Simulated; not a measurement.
## Electronic structure of Zn4Cu8SnGe3S16 in real space

Input file:

```
crystal:
  lattice:
    - [5.292131491, -5.292131491, 0.0]
    - [-5.292131491, -5.292131491, 0.0]
    - [0.0, 0.0, -10.5601662308]
  atoms:
    - { symbol: Zn, position: [0.2525630819, 0.2526270997, 0.2469216976] }
    - { symbol: Zn, position: [0.7473729003, 0.2525630819, 0.7530783024] }
    - { symbol: Zn, position: [0.7474369181, 0.7473729003, 0.2469216976] }
    - { symbol: Zn, position: [0.2526270997, 0.7474369181, 0.7530783024] }
    - { symbol: Cu, position: [0.0, 0.5, 0.4982942412] }
    - { symbol: Cu, position: [0.5, 0.5, 0.0] }
    - { symbol: Cu, position: [0.5, 0.0, 0.5017057588] }
    - { symbol: Cu, position: [0.0, 0.0, 0.0] }
    - { symbol: Cu, position: [0.7488625819, 0.2542737508, 0.2466594092] }
    - { symbol: Cu, position: [0.2542737508, 0.2511374181, 0.7533405908] }
    - { symbol: Cu, position: [0.2511374181, 0.7457262492, 0.2466594092] }
    - { symbol: Cu, position: [0.7457262492, 0.7488625819, 0.7533405908] }
    - { symbol: Ge, position: [0.0, 0.5, 0.0005622323] }
    - { symbol: Ge, position: [0.5, 0.5, 0.5] }
    - { symbol: Ge, position: [0.5, 0.0, -0.0005622323] }
    - { symbol: Sn, position: [0.0, 0.0, 0.5] }
    - { symbol: S, position: [0.2635456642, -0.0050069613, 0.367115889] }
    - { symbol: S, position: [0.7488939534, -0.0044382181, 0.876587383] }
    - { symbol: S, position: [0.7492423467, 0.4953800894, 0.3759812581] }
    - { symbol: S, position: [0.2501553539, 0.494840706, 0.8792211273] }
    - { symbol: S, position: [1.0050069613, 0.2635456642, 0.632884111] }
    - { symbol: S, position: [0.505159294, 0.2501553539, 0.1207788727] }
    - { symbol: S, position: [0.5046199106, 0.7492423467, 0.6240187419] }
    - { symbol: S, position: [1.0044382181, 0.7488939534, 0.123412617] }
    - { symbol: S, position: [0.7498446461, 0.505159294, 0.8792211273] }
    - { symbol: S, position: [0.2507576533, 0.5046199106, 0.3759812581] }
    - { symbol: S, position: [0.2511060466, 1.0044382181, 0.876587383] }
    - { symbol: S, position: [0.7364543358, 1.0050069613, 0.367115889] }
    - { symbol: S, position: [-0.0044382181, 0.2511060466, 0.123412617] }
    - { symbol: S, position: [0.4953800894, 0.2507576533, 0.6240187419] }
    - { symbol: S, position: [0.494840706, 0.7498446461, 0.1207788727] }
    - { symbol: S, position: [-0.0050069613, 0.7364543358, 0.632884111] }
basis:
  ecutwfc: 420
kpoints:
  mp_grid: { grid: [6, 6, 4] }
  band_path: { path: [[0.0, 0.0, 0.0], [0.05, 0.0, 0.0]], npoints: 1 }
hamiltonian:
  xc: pbesol
scf:
  occupations: { method: gaussian, width: 0.02 }
  n_extra_bands: 19
output:
  forces: true
  stress: true
  eigenvalues: true
  write_density: true
  write_potential: true
  elf: true
  volumetric_format: npy
```

Run with:

```sh
dft run input.yaml --threads 8 --pin off --max-ram 22528MiB --backend cpu --events-out ev --progress --plain --runs-dir out
```

Below, planes, directions and counts refer to the conventional cell (a = 7.48 Å, b = 7.48 Å, c = 10.56 Å, α = 90.00°, β = 90.00°, γ = 90.00°).

Space group P-4; a generated structure, not necessarily the stable one; computed without spin polarisation.

These are results of an electronic-structure code, DFT PBEsol, scalar-relativistic, plane waves, PAW, not measurements.

The density is the valence pseudo-density of a PAW calculation; it isn't the true density close to the nuclei.

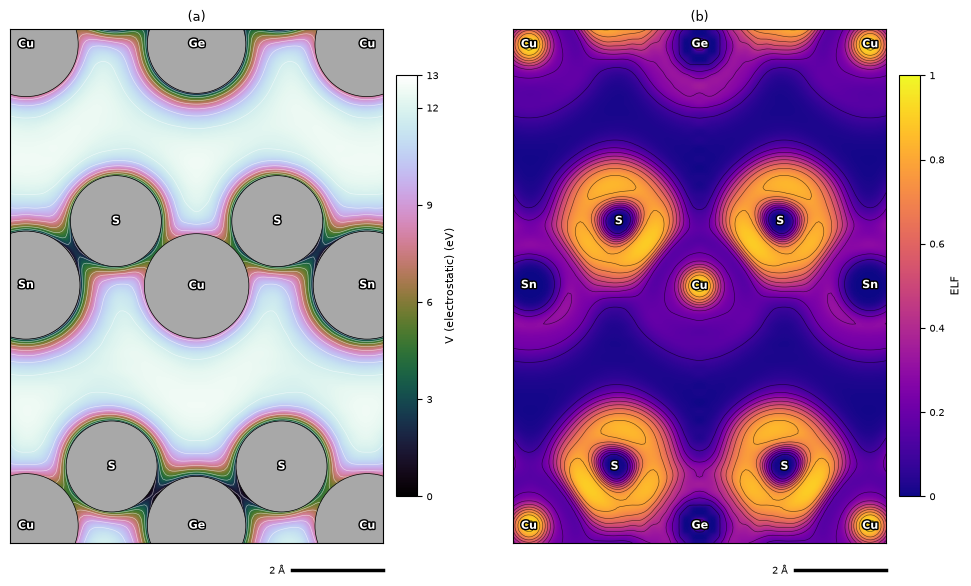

Figure 1. (a) electrostatic potential (local pseudopotential plus Hartree) felt by an electron; (b) electron localisation function on the (100) plane of the conventional cell. Grey discs cover the atomic cores in the potential map.

> Describe what can be read from this map.

The section cuts through Cu, Ge, Sn and S sites.
Cu–S (2.27 Å): the ELF peaks at about 0.90 in the valence shell of S, 0.8 Å from its nucleus, and is about 0.45 at the midpoint.
Ge–S (2.27 Å): the ELF peaks at about 0.85 in the valence shell of S, 0.9 Å from its nucleus, and is about 0.75 at the midpoint.
Sn–S (2.42 Å): the ELF peaks at about 0.85 in the valence shell of S, 0.8 Å from its nucleus, and is about 0.55 at the midpoint.
The features right at Cu lie inside the PAW spheres, where the map follows smoothed inner orbitals and isn't to be read closely.
Outside the cores the potential energy rises away from the atoms and is highest about 2.2 Å from the nearest atoms; its zero is arbitrary.

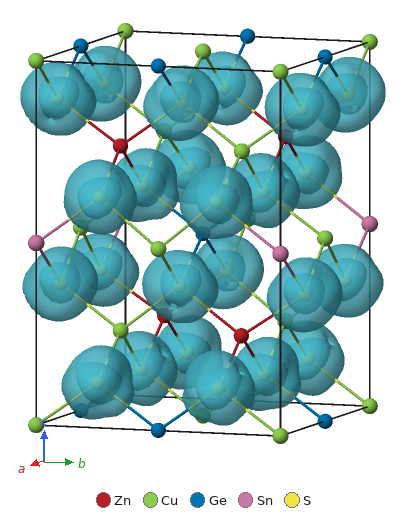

Figure 2. Isosurface of the ELF at 0.75 (cyan), seen slightly off an axis. Only the valence region is drawn (cores and ρ < 0.01 e/Å³ removed). Sticks mark near contacts.

> Where are the electrons localised?

At this value the surface marks out twelve regions on S in which the atom's valence shell and bonds are merged and four regions wrapped around S (the valence shell of each), counted in one cell of 32 atoms. Regions shared between cells count once. Along the contacts the grid gives the following. Cu–S (2.26 Å): the ELF peaks at about 0.90 in the valence shell of S, 0.8 Å from its nucleus, and is about 0.45 at the midpoint.

> Does the calculation give a band gap?

It is gapped, with a Kohn–Sham gap of 0.46 eV on the k-point mesh (the band edges may lie off the mesh, which would make the gap smaller).

The run behind this (32 atoms in its input) took 3.1 min (wall time) on 8 threads of Intel Xeon at 2.5 GHz (Skylake/Cascade Lake), with a peak memory of 6 GiB. The host was shared, and the program was a development build.
